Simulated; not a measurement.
# What a change does: single-point calculation on CH5B4

System: CH5B4, charge −1, multiplicity 3.
Method of run A: UKS r2SCAN-D4/def2-TZVPD.

The geometry comes from this level: B3LYP-D4/def2-SVPD. Text and figures count atoms from 1; the logs count them from 0 in places.

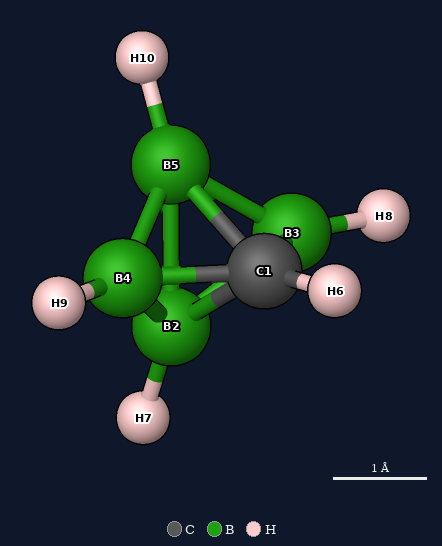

The structure as given in the input (ball-and-stick view, seen at a tilt; atoms are numbered from 1 in the order of the input).

## Input file, run A
```yaml
crystal:
  periodic: [false, false, false]
  atoms:
    - {symbol: C, position_ang: [0.102587, 0.550406, 0.667134]}
    - {symbol: B, position_ang: [0.649572, -0.848073, -0.155436]}
    - {symbol: B, position_ang: [0.772115, 0.713987, -0.729538]}
    - {symbol: B, position_ang: [-0.776383, -0.736061, 0.703116]}
    - {symbol: B, position_ang: [-0.786072, 0.116674, -0.730646]}
    - {symbol: H, position_ang: [0.230498, 1.241392, 1.506856]}
    - {symbol: H, position_ang: [1.479583, -1.719211, -0.142109]}
    - {symbol: H, position_ang: [1.511638, 1.518593, -1.225742]}
    - {symbol: H, position_ang: [-1.464958, -1.267767, 1.529988]}
    - {symbol: H, position_ang: [-1.718571, 0.430061, -1.423612]}
basis:
  gaussian: {orbitals: def2-TZVPD, initial_orbitals: start.molden}
total_charge: -1
magnetization: {spin_polarized: true, initial_magnetization: 2}
hamiltonian: {xc: r2scan, dispersion: d4}
scf: {omitted_lower_state_checks: [starts]}
output: {orbitals: {seedname: orbitals}}
```

Launched with:
```bash
dft run in.yaml --threads 4 --pin off --events-out ev --progress --plain --max-ram 3916MiB
```

Hardware: 4 threads of Intel Xeon, 63 GiB of memory available, shared host.

## Output (run A)
```
Functional definition: r2SCAN
  parameter k0 = 0.174
  parameter k1 = 0.065
  parameter a1 = 4.9479
  exchange = r2scan_x(k0 = k0, k1 = k1, a1 = a1)
  correlation = r2scan_c
these checks for a lower state are left out or cut short: starts
1089 factors; their error is unknown
mean field evaluation 1: about -3818.7589 eV, gradient 3.1e0 eV
mean field evaluation 2: about -3818.7969 eV, gradient 4.6e-2 eV
mean field evaluation 4: about -3818.7795 eV, gradient 1.0e-2 eV
mean field evaluation 8: about -3818.7793 eV, gradient 2.7e-5 eV
mean field evaluation 16: about -3818.7793 eV, gradient 9.0e-6 eV
mean field -3818.77930840 eV, -140.3375511221 hartree, gradient 9.0e-6 eV, S^2 2.012909; 0 other end points of the search recorded, 0 dependent functions left out
reference -3818.77934194 eV, -140.3375523547 hartree; 17, 15 occupied and 213, 215 virtual orbitals, 1089 factors
Total energy: -3818.83308476 eV, -140.3395273669 hartree
Checks for a lower state left out: starts
```

The input of run B differs as follows (lines with − go, lines with + come):
```diff
-total_charge: -1
-magnetization: {spin_polarized: true, initial_magnetization: 2}
+magnetization: {spin_polarized: true, initial_magnetization: 1}
```

What does this change do to the results?

The two differ by one electron: at this geometry, removing it changes the energy by −0.80 eV. The HOMO goes from 2.35 to −6.82 eV. The LUMO goes from −0.58 to −5.20 eV. Where the LUMO lies below the HOMO, the two belong to different spins, or the levels aren't filled from the bottom. On the same kind of shared host run B took about 0.39 times as long.

## Output (run B)
```
Functional definition: r2SCAN
  parameter k0 = 0.174
  parameter k1 = 0.065
  parameter a1 = 4.9479
  exchange = r2scan_x(k0 = k0, k1 = k1, a1 = a1)
  correlation = r2scan_c
these checks for a lower state are left out or cut short: starts
1089 factors; their error is unknown
mean field evaluation 1: about -3819.5606 eV, gradient 3.1e0 eV
mean field evaluation 2: about -3819.5950 eV, gradient 3.7e-2 eV
mean field evaluation 4: about -3819.5852 eV, gradient 2.2e-4 eV
mean field -3819.58523796 eV, -140.3671684871 hartree, gradient 2.3e-5 eV, S^2 0.765606; 0 other end points of the search recorded, 0 dependent functions left out
reference -3819.58525869 eV, -140.3671692490 hartree; 16, 15 occupied and 214, 215 virtual orbitals, 1089 factors
Total energy: -3819.62985080 eV, -140.3688079787 hartree
Checks for a lower state left out: starts
```

## The two runs side by side

| quantity | run A | run B |
| --- | --- | --- |
| outcome | converged | converged |
| total energy (hartree) | −140.339527 | −140.368808 |
| HOMO (eV) | 2.35 | −6.82 |
| LUMO (eV) | −0.58 | −5.20 |
| ⟨S²⟩ | 2.013 | 0.766 |
| basis functions | 230 | 230 |
| wall time (shared host) | 12 s | 4.7 s |

For run A: The highest filled orbital lies above zero: either the extra electron isn't bound at this level, or the self-interaction error of the functional lifts the level.
